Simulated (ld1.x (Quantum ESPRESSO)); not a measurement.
**Platinum: generating and testing a TM potential**

Do these settings give a usable potential? It is generated, then checked for transferability, scattering, ghosts and hardness.

Program: ld1.x (Quantum ESPRESSO) 7.5. Reference atom: PBE, scalar-relativistic, spherical and spin-unpolarised. All values are calculated.

### Step 1. Settings

Typed settings, in words:

```
element                 : platinum (Pt, Z = 78)
type                    : norm-conserving Troullier–Martins (Kleinman–Bylander form)
frozen core             : [Xe] 4f14
valence charge          : 10
reference configuration : 5d10 6s0 6p0
partial waves           : 6s (bound, empty): rc 2.40 bohr; 6p (bound, empty): rc 4.15 bohr; 5d (bound): rc 1.45 bohr
local potential         : all-electron potential smoothed inside 1.90 bohr (lloc = -1)
core correction         : Bessel-smoothed model core inside 1.35 bohr
```

The nodes and maxima of the atom's own shells, from an earlier all-electron run, set the scale for the radii.

All-electron outer shells of the reference configuration (PBE, scalar-relativistic, ld1.x):

```csv
shell,level (eV),outermost node (bohr),outermost maximum (bohr)
4f,-67.59,–,0.38
5p,-53.73,0.53,0.98
6s,-4.89,1.15,2.44
5d,-4.46,0.57,1.28
6p,-0.56,1.37,4.03
```

### Step 2. The generation run

File Pt.in:

```
 &input
   title='Pt', zed=78., rel=1, dft='PBE', iswitch=3,
   config='[Xe] 4f14 5d10 6s0 6p0',
   nld=3, rlderiv=4.50, eminld=-2.0, emaxld=5.0, deld=0.02
 /
 &inputp
   pseudotype=2, tm=.true., lloc=-1, rcloc=1.90,
   nlcc=.true., new_core_ps=.true., rcore=1.35,
   file_pseudopw='Pt.UPF', file_wfcaegen='ae.wfc', file_wfcncgen='nc.wfc', file_beta='beta', file_chi='chi'
 /
3
6S  1  0   0.00   0.00  2.40  2.40  0.0
6P  2  1   0.00   0.00  4.15  4.15  0.0
5D  3  2  10.00   0.00  1.45  1.45  0.0
 &test
   configts(1)='5d10 6s0 6p0'
 /
```

Command:

```bash
$ ld1.x < Pt.in > Pt.out
```

The output, Pt.out (without the banner and most projector matrices):

```text
     Program LD1 v.7.5
     --------------------------- All-electron run ----------------------------

     Pt
     scalar relativistic calculation

     atomic number is 78.00
     dft =PBE   lsd =0 sic =0 latt =0  beta=0.20 tr2=1.0E-14
     Exchange-correlation= PBE
                           (   1   4   3   4   0   0   0)
     mesh =1277 r(mesh) =  98.81913 a.u. xmin = -7.00 dx = 0.01250
     1 Ry =  13.60569312 eV, c = 137.03599908

     n l     nl                  e(Ry)          e(Ha)          e(eV)
     1 0     1S 1( 2.00)     -5765.0020     -2882.5010    -78436.8481
     2 0     2S 1( 2.00)     -1012.5869      -506.2935    -13776.9470
     2 1     2P 1( 6.00)      -877.3940      -438.6970    -11937.5538
     3 0     3S 1( 2.00)      -237.7099      -118.8550     -3234.2083
     3 1     3P 1( 6.00)      -198.3477       -99.1738     -2698.6579
     4 0     4S 1( 2.00)       -50.9379       -25.4690      -693.0455
     4 1     4P 1( 6.00)       -38.0322       -19.0161      -517.4539
     3 2     3D 1(10.00)      -155.7049       -77.8524     -2118.4729
     5 0     5S 1( 2.00)        -7.3058        -3.6529       -99.3999
     5 1     5P 1( 6.00)        -3.9493        -1.9747       -53.7332
     4 2     4D 1(10.00)       -22.3692       -11.1846      -304.3481
     4 3     4F 1(14.00)        -4.9681        -2.4840       -67.5942
     5 2     5D 1(10.00)        -0.3279        -0.1639        -4.4612
     6 0     6S 1( 0.00)        -0.3594        -0.1797        -4.8897
     6 1     6P 1( 0.00)        -0.0408        -0.0204        -0.5553

     final scf error:  5.4E-15 reached in  35 iterations

     Etot =  -36827.042042 Ry,  -18413.521021 Ha, -501057.432655 eV

     Ekin =   41083.230702 Ry,   20541.615351 Ha,  558965.829430 eV
     Encl =  -91540.441057 Ry,  -45770.220529 Ha,-1245471.149372 eV
     Eh   =   14338.805890 Ry,    7169.402945 Ha,  195089.392686 eV
     Exc  =    -708.637576 Ry,    -354.318788 Ha,   -9641.505398 eV

     normalization and overlap integrals

     s(1S/1S) =  1.000000  <r> =   0.0171  <r2> =    0.0004  r(max) =   0.0106
     s(2S/2S) =  1.000000  <r> =   0.0723  <r2> =    0.0062  r(max) =   0.0612
     s(2P/2P) =  1.000000  <r> =   0.0652  <r2> =    0.0052  r(max) =   0.0507
     s(3S/3S) =  1.000000  <r> =   0.1871  <r2> =    0.0400  r(max) =   0.1726
     s(3P/3P) =  1.000000  <r> =   0.1882  <r2> =    0.0411  r(max) =   0.1726
     s(4S/4S) =  1.000000  <r> =   0.4150  <r2> =    0.1944  r(max) =   0.3890
     s(4P/4P) =  1.000000  <r> =   0.4419  <r2> =    0.2219  r(max) =   0.4089
     s(3D/3D) =  1.000000  <r> =   0.1704  <r2> =    0.0340  r(max) =   0.1396
     s(5S/5S) =  1.000000  <r> =   0.9537  <r2> =    1.0213  r(max) =   0.8657
     s(5P/5P) =  1.000000  <r> =   1.1084  <r2> =    1.3927  r(max) =   0.9810
     s(4D/4D) =  1.000000  <r> =   0.4682  <r2> =    0.2534  r(max) =   0.4193
     s(4F/4F) =  1.000000  <r> =   0.5163  <r2> =    0.3250  r(max) =   0.3842
     s(5D/5D) =  1.000000  <r> =   1.7721  <r2> =    3.8972  r(max) =   1.2754
     s(6S/6S) =  1.000000  <r> =   3.0454  <r2> =   10.7676  r(max) =   2.4432
     s(6P/6P) =  1.000000  <r> =   5.6035  <r2> =   38.6714  r(max) =   4.0281

     ------------------------ End of All-electron run ------------------------

     --------------------- Generating NC pseudopotential ---------------------

      Generating local potential from pseudized AE potential:
      Matching radius rcloc =   1.9000

      Local pseudo, rcloc= 1.903 Estimated cut-off energy=     7.06 Ry

      Computing core charge for nlcc:

       r > 1.36 : true rho core
      Core charge pseudized with two Bessel functions
      Integrated core pseudo-charge :  15.60

      Wfc   6S  rcut= 2.383  Using Troullier-Martins method

      Wfc   6P  rcut= 4.130  Using Troullier-Martins method

      Wfc   5D  rcut= 1.445  Using Troullier-Martins method

     ------------------- End of pseudopotential generation -------------------

     [... the all-electron block is printed once more ...]


     Computing logarithmic derivative in   4.47972
     Computing logarithmic derivative in   4.47972
     Computing the partial wave expansion
     R is outside the sphere for l=    0 j= 0.00
     R is outside the sphere for l=    1 j= 0.00
     R is outside the sphere for l=    2 j= 0.00

     ---------------------- Testing the pseudopotential ----------------------

     Pt
     scalar relativistic calculation

     atomic number is 78.00   valence charge is 10.00
     dft =PBE   lsd =0 sic =0 latt =0  beta=0.20 tr2=1.0E-14
     mesh =1277 r(mesh) =  98.81913 xmin = -7.00 dx = 0.01250

     n l     nl             e AE (Ry)        e PS (Ry)    De AE-PS (Ry)
     3 2     5D   1(10.00)       -0.32789       -0.32789       -0.00000
     1 0     6S   1( 0.00)       -0.35939       -0.35939        0.00000
     2 1     6P   1( 0.00)       -0.04081       -0.04081        0.00000

     eps = 1.5E-16  iter =  8

     Etot =  -36827.042042 Ry,  -18413.521021 Ha, -501057.432655 eV
     Etotps =   -83.941672 Ry,     -41.970836 Ha,   -1142.084636 eV

     Ekin =      42.666818 Ry,      21.333409 Ha,     580.511631 eV
     Encl =    -127.775770 Ry,     -63.887885 Ha,   -1738.477918 eV
     Ehrt =      51.749413 Ry,      25.874706 Ha,     704.086632 eV
     Ecxc =     -43.725241 Ry,     -21.862621 Ha,    -594.912214 eV
     (Ecc =     -30.413997 Ry,     -15.206999 Ha,    -413.803515 eV)
     Epseu=      -6.856892 Ry,      -3.428446 Ha,     -93.292767 eV

     ---------------------- End of pseudopotential test ----------------------
```

It took 2.9 s on 1 thread of Intel Xeon Platinum 8488C, shared host. (Generation and the later configuration tests together.)

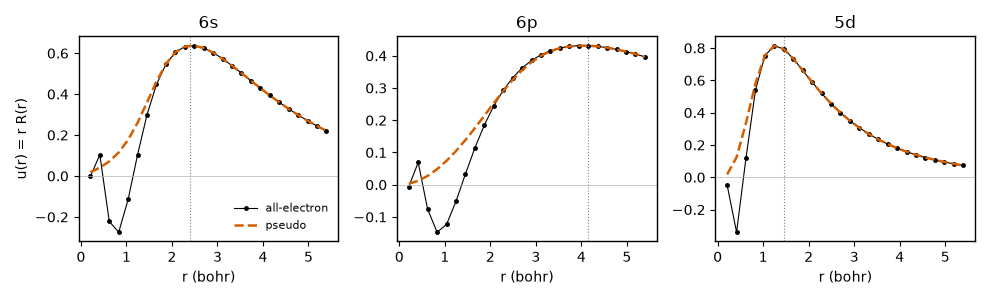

All-electron and pseudo partial waves (6s, 6p, 5d), with the matching radii dotted. The curves join 26 sampled radii, too few to resolve the innermost nodes.

(Part 1 of 2 ends here.)
